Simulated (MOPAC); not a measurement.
**AlNH3BrO: frequency calculation (part 1 of 2)**

AlNH3BrO, computed with PM6-D3, closed shell, dispersion D3 (MOPAC 23.2.5).

The geometry was optimised with PM6-D3.

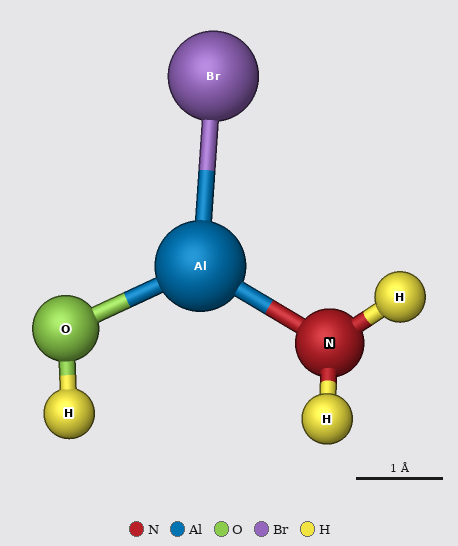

*The structure as given in the input (ball-and-stick view, seen at a tilt). Sticks mark near contacts.*

Bond lengths as drawn: Al–Br 2.22 Å, Al–N 1.77 Å, Al–O 1.73 Å, H–N 1.02 to 1.03 Å and H–O 0.99 Å.

Input file (albrh3no.mop)
```
PM6-D3 FORCE THERMO(298,398,100) AUX(PRECISION=6) T=10M THREADS=1


N     -0.434074 +1     1.158916 +1    -0.027400 +1
Al    -0.101258 +1    -0.568085 +1    -0.189926 +1
O      1.409531 +1    -1.317653 +1     0.203002 +1
Br    -1.713736 +1    -1.844777 +1    -1.037902 +1
H      0.047883 +1     1.684889 +1     0.705181 +1
H     -1.417959 +1     1.447357 +1    -0.049313 +1
H      2.112660 +1    -0.661031 +1     0.428964 +1
```

Launch command:
```bash
mopac albrh3no.mop
```

What the program printed
```
MOPAC v23.2.5
PM6-D3 CALCULATION RESULTS

 *  PM6-D3     - CORRECT DISPERSION USING D3 METHOD
 *  FORCE      - FORCE CALCULATION SPECIFIED
 *  THREADS=1  - MULTI-THREADING NOT USED
 *  AUX        - OUTPUT AUXILIARY INFORMATION
 *  THERMO     - THERMODYNAMIC QUANTITIES TO BE CALCULATED
PM6-D3 FORCE THERMO(298,398,100) AUX(PRECISION=6) T=10M THREADS=1

   ATOM   CHEMICAL          X               Y               Z
  NUMBER   SYMBOL      (ANGSTROMS)     (ANGSTROMS)     (ANGSTROMS)

     1       N         -0.43407400  *   1.15891600  *  -0.02740000  *
     2      Al         -0.10125800  *  -0.56808500  *  -0.18992600  *
     3       O          1.40953100  *  -1.31765300  *   0.20300200  *
     4      Br         -1.71373600  *  -1.84477700  *  -1.03790200  *
     5       H          0.04788300  *   1.68488900  *   0.70518100  *
     6       H         -1.41795900  *   1.44735700  *  -0.04931300  *
     7       H          2.11266000  *  -0.66103100  *   0.42896400  *

          CARTESIAN COORDINATES

    NO.       ATOM           X           Y           Z

     1         N         -0.4341      1.1589     -0.0274
     2        Al         -0.1013     -0.5681     -0.1899
     3         O          1.4095     -1.3177      0.2030
     4        Br         -1.7137     -1.8448     -1.0379
     5         H          0.0479      1.6849      0.7052
     6         H         -1.4180      1.4474     -0.0493
     7         H          2.1127     -0.6610      0.4290

           Empirical Formula: H3 N O Al Br  =     7 atoms

      MOLECULAR POINT GROUP   :   C1

      RHF CALCULATION, NO. OF DOUBLY OCCUPIED LEVELS = 12

          HEAT OF FORMATION =    -107.202826 KCALS/MOLE

          CARTESIAN COORDINATE DERIVATIVES

   NUMBER  ATOM         X            Y            Z

     1       N      0.006992    -0.009925    -0.008102
     2      Al     -0.005868    -0.024054    -0.015214
     3       O      0.032559    -0.030118     0.006103
     4      Br     -0.004098     0.026003     0.004286
     5       H     -0.015356     0.016834     0.007037
     6       H      0.003587    -0.004913     0.005674
     7       H     -0.017817     0.026173     0.000215

 DIPOLE           X         Y         Z       TOTAL
 POINT-CHG.    -2.878     1.639     0.786     3.404
 HYBRID        -0.104    -0.192     0.632     0.668
 SUM           -2.981     1.446     1.418     3.604

          GRADIENT NORM =   0.07358

          MOLECULAR WEIGHT =  139.92

          ROTATIONAL CONSTANTS IN CM(-1)

          A =    0.20406084   B =    0.06432512   C =    0.04897542

           PRINCIPAL MOMENTS OF INERTIA IN UNITS OF 10**(-40)*GRAM-CM**2

          A =      137.1785   B =      435.1760   C =      571.5674

          ORIENTATION OF MOLECULE IN FORCE CALCULATION

    NO.       ATOM         X         Y         Z

     1          N      -2.2565    0.9485    0.0478
     2         Al      -0.4903    0.9485    0.0478
     3          O       0.4912    2.3752    0.0478
     4         Br       0.5322   -1.0251   -0.0434
     5          H      -2.7474    1.7220    0.5022
     6          H      -2.7219    0.0692    0.2967
     7          H      -0.0392    3.2019   -0.0620

    FIRST DERIVATIVES WILL BE USED IN THE CALCULATION OF SECOND DERIVATIVES

          ESTIMATED TIME TO COMPLETE CALCULATION =        0.33 SECONDS

    FOR POINT-GROUP C1   THERE ARE   1 UNIQUE SYMMETRY FUNCTIONS.

 STEP:   1 TIME =     0.01 SECS, INTEGRAL =      0.01 TIME LEFT:    599.98
 STEP:   2 TIME =     0.00 SECS, INTEGRAL =      0.01 TIME LEFT:    599.98
 STEP:   3 TIME =     0.00 SECS, INTEGRAL =      0.02 TIME LEFT:    599.98
 STEP:   4 TIME =     0.01 SECS, INTEGRAL =      0.02 TIME LEFT:    599.97
 STEP:   5 TIME =     0.01 SECS, INTEGRAL =      0.03 TIME LEFT:    599.96
 STEP:   6 TIME =     0.00 SECS, INTEGRAL =      0.04 TIME LEFT:    599.96
 STEP:   7 TIME =     0.01 SECS, INTEGRAL =      0.04 TIME LEFT:    599.95
 STEP:   8 TIME =     0.01 SECS, INTEGRAL =      0.05 TIME LEFT:    599.94
 STEP:   9 TIME =     0.01 SECS, INTEGRAL =      0.06 TIME LEFT:    599.93
 STEP:  10 TIME =     0.00 SECS, INTEGRAL =      0.06 TIME LEFT:    599.93
 STEP:  11 TIME =     0.01 SECS, INTEGRAL =      0.07 TIME LEFT:    599.92
 STEP:  12 TIME =     0.01 SECS, INTEGRAL =      0.08 TIME LEFT:    599.91
 STEP:  13 TIME =     0.01 SECS, INTEGRAL =      0.09 TIME LEFT:    599.91
 STEP:  14 TIME =     0.00 SECS, INTEGRAL =      0.09 TIME LEFT:    599.90
 STEP:  15 TIME =     0.01 SECS, INTEGRAL =      0.10 TIME LEFT:    599.89
 STEP:  16 TIME =     0.01 SECS, INTEGRAL =      0.11 TIME LEFT:    599.89
 STEP:  17 TIME =     0.00 SECS, INTEGRAL =      0.11 TIME LEFT:    599.88
 STEP:  18 TIME =     0.01 SECS, INTEGRAL =      0.12 TIME LEFT:    599.88
 STEP:  19 TIME =     0.00 SECS, INTEGRAL =      0.12 TIME LEFT:    599.87
 STEP:  20 TIME =     0.00 SECS, INTEGRAL =      0.12 TIME LEFT:    599.87
 STEP:  21 TIME =     0.00 SECS, INTEGRAL =      0.13 TIME LEFT:    599.86

(To convert to Hartree/Bohr^2, multiply by (10^(-21) x N x a0^2)/(4.184 x 627.51) =  0.0642)

           FORCE MATRIX IN MILLIDYNES/ANGSTROM

                  N  1      Al  2       O  3      Br  4       H  5       H  6
 ------------------------------------------------------------------------------
     N    1  10.058539
    Al    2   4.136350   9.976080
     O    3   0.480034   4.756051   7.012230
    Br    4   0.284225   2.778043   0.341136   3.280255
     H    5   4.010804   0.659369   0.055921   0.068375   4.575925
     H    6   3.987922   0.669101   0.074335   0.029741   0.616625   4.559525
     H    7   0.084106   0.927212   3.141385   0.078606   0.024333   0.010447

                  H  7
 ------------------
     H    7   3.726492

          HEAT OF FORMATION =    -107.202826 KCALS/MOLE

          ZERO POINT ENERGY      22.881 KCAL/MOL

           NORMAL COORDINATE ANALYSIS (Total motion = 1 Angstrom)

   Root No.       1         2         3         4         5         6         7         8

                 1 A       2 A       3 A       4 A       5 A       6 A       7 A       8 A

                 116.0     178.9     233.0     256.6     320.3     467.9     594.7     883.8

           1   -0.0812   -0.0264    0.0081    0.0061    0.0031   -0.1135   -0.0462    0.1698
           2    0.1374   -0.1201   -0.0064   -0.0239    0.0120    0.0038    0.0024    0.0250
           3    0.0055   -0.0010   -0.0736    0.0094   -0.0148   -0.0072   -0.0779   -0.0203
           4   -0.0803   -0.0324    0.0031    0.0010    0.0017   -0.0858    0.0175   -0.0514
           5   -0.0503    0.0206   -0.0064   -0.0034   -0.0005    0.1582   -0.0086    0.0915
           6   -0.0014    0.0019    0.1513   -0.0181    0.0257    0.0111    0.0153    0.0057
           7    0.0203    0.1280   -0.0024   -0.0005   -0.0008    0.0574    0.0014   -0.1079
           8   -0.1151   -0.0971   -0.0004    0.0009   -0.0015    0.0838    0.0009   -0.1402
           9   -0.0019   -0.0108   -0.0718    0.0126   -0.0677   -0.0013   -0.0057   -0.0006
          10    0.0381   -0.0126   -0.0005   -0.0011    0.0007    0.0375   -0.0021    0.0031
          11    0.0119    0.0381    0.0020    0.0017   -0.0016   -0.0718    0.0031   -0.0056
          12   -0.0007    0.0014   -0.0163   -0.0002    0.0009   -0.0037   -0.0004   -0.0004
          13    0.0257   -0.1135   -0.0714   -0.0092   -0.0273   -0.1823    0.1819    0.1149
          14    0.1991   -0.1693    0.0881    0.1799   -0.0351   -0.0312   -0.0621   -0.0300
          15    0.0208   -0.0143   -0.3243   -0.3577    0.0250   -0.0164    0.3420    0.0492
          16   -0.1834    0.0634   -0.0435   -0.0010   -0.0227    0.0206    0.1534    0.3380
          17    0.1975   -0.1713    0.0457    0.0846   -0.0143   -0.0392    0.0023   -0.0595
          18    0.0243   -0.0033    0.0055    0.3678   -0.1635    0.1181    0.4050    0.1082
          19    0.0892    0.2469   -0.0019   -0.0052   -0.0814    0.1516   -0.0141    0.0319
          20   -0.0746   -0.0179   -0.0276    0.0138    0.0449    0.1462    0.0005   -0.0374
          21    0.0015    0.0377   -0.2777    0.1618    0.6621    0.0171    0.0474    0.0111

   Root No.       9        10        11        12        13        14        15

                 9 A      10 A      11 A      12 A      13 A      14 A      15 A

                 996.5    1050.6    1113.9    1606.7    2542.4    2809.7    2834.3

           1   -0.0760    0.0400   -0.0180   -0.0547    0.0008   -0.0036    0.0284
           2    0.0374    0.0529    0.0194   -0.0017    0.0008   -0.0516   -0.0050
           3    0.0129   -0.0007    0.0039    0.0172    0.0006   -0.0035   -0.0192
           4    0.0686   -0.0449    0.0244    0.0037   -0.0007   -0.0006    0.0027
           5    0.0281   -0.0474   -0.0192   -0.0002   -0.0067   -0.0011   -0.0002
           6   -0.0050   -0.0011    0.0009    0.0026    0.0003    0.0000   -0.0007
           7   -0.0260    0.0383   -0.0571   -0.0005    0.0233    0.0002   -0.0002
           8   -0.0631    0.0493    0.0026   -0.0011   -0.0432    0.0001   -0.0007
           9    0.0034    0.0009   -0.0051   -0.0004    0.0054   -0.0000    0.0000
          10    0.0005   -0.0001   -0.0004   -0.0000   -0.0001   -0.0000   -0.0000
          11    0.0005    0.0008    0.0002    0.0001    0.0002   -0.0000    0.0001
          12   -0.0000    0.0001   -0.0000   -0.0000    0.0000    0.0000    0.0000
          13   -0.3461   -0.2690   -0.1302    0.3308    0.0043   -0.2121   -0.2709
          14   -0.1063   -0.1344   -0.0488    0.2990   -0.0077    0.2890    0.4246
          15   -0.0971   -0.0506   -0.0294   -0.1162   -0.0071    0.1746    0.2149
          16    0.1413    0.3871    0.0870    0.3476    0.0049    0.2753   -0.1869
          17   -0.0799   -0.1517   -0.0415   -0.2585    0.0046    0.4552   -0.3528
          18    0.0206    0.0745    0.0011   -0.1826   -0.0009   -0.1256    0.0697
          19   -0.1972   -0.0741    0.5808   -0.0050   -0.3675   -0.0007   -0.0026
          20   -0.1213   -0.0233    0.2807   -0.0030    0.8428    0.0012    0.0085
          21   -0.0207   -0.0041    0.0331    0.0006   -0.0949    0.0001   -0.0005

           MASS-WEIGHTED COORDINATE ANALYSIS (NORMAL COORDINATES)

   Root No.       1         2         3         4         5         6         7         8

                 1 A       2 A       3 A       4 A       5 A       6 A       7 A       8 A

                 116.0     178.9     233.0     256.6     320.3     467.9     594.7     883.8

           1   -0.2933   -0.1023    0.0302    0.0382    0.0154   -0.3126   -0.2495    0.5428
           2    0.4961   -0.4650   -0.0241   -0.1506    0.0589    0.0105    0.0128    0.0799
           3    0.0197   -0.0038   -0.2750    0.0594   -0.0729   -0.0198   -0.4210   -0.0648
           4   -0.4023   -0.1740    0.0163    0.0088    0.0116   -0.3281    0.1313   -0.2283
           5   -0.2520    0.1107   -0.0333   -0.0297   -0.0035    0.6049   -0.0647    0.4059
           6   -0.0071    0.0105    0.7851   -0.1579    0.1758    0.0426    0.1150    0.0253
           7    0.0783    0.5299   -0.0097   -0.0030   -0.0044    0.1690    0.0079   -0.3688
           8   -0.4443   -0.4020   -0.0015    0.0060   -0.0081    0.2468    0.0049   -0.4791
           9   -0.0074   -0.0449   -0.2871    0.0849   -0.3563   -0.0037   -0.0327   -0.0019
          10    0.3290   -0.1161   -0.0046   -0.0168    0.0082    0.2468   -0.0276    0.0238
          11    0.1024    0.3521    0.0181    0.0249   -0.0183   -0.4726    0.0397   -0.0427
          12   -0.0059    0.0132   -0.1454   -0.0037    0.0101   -0.0246   -0.0052   -0.0030
          13    0.0249   -0.1179   -0.0716   -0.0155   -0.0361   -0.1347    0.2636    0.0985
          14    0.1929   -0.1759    0.0883    0.3036   -0.0464   -0.0230   -0.0900   -0.0257
          15    0.0202   -0.0148   -0.3253   -0.6038    0.0330   -0.0121    0.4956    0.0422
          16   -0.1777    0.0658   -0.0436   -0.0017   -0.0299    0.0152    0.2223    0.2899
          17    0.1914   -0.1780    0.0458    0.1429   -0.0189   -0.0290    0.0034   -0.0511
          18    0.0235   -0.0034    0.0055    0.6209   -0.2159    0.0873    0.5869    0.0928
          19    0.0865    0.2564   -0.0019   -0.0088   -0.1075    0.1120   -0.0205    0.0274
          20   -0.0722   -0.0186   -0.0277    0.0233    0.0593    0.1080    0.0007   -0.0321
          21    0.0014    0.0392   -0.2785    0.2732    0.8746    0.0126    0.0687    0.0095

   Root No.       9        10        11        12        13        14        15

                 9 A      10 A      11 A      12 A      13 A      14 A      15 A

                 996.5    1050.6    1113.9    1606.7    2542.4    2809.7    2834.3
```

Time and hardware: the MOPAC run behind this (7 atoms in its input) took 0.18 s of wall time on one thread of Intel Xeon Platinum 8375C (Ice Lake). The host was shared with other jobs.
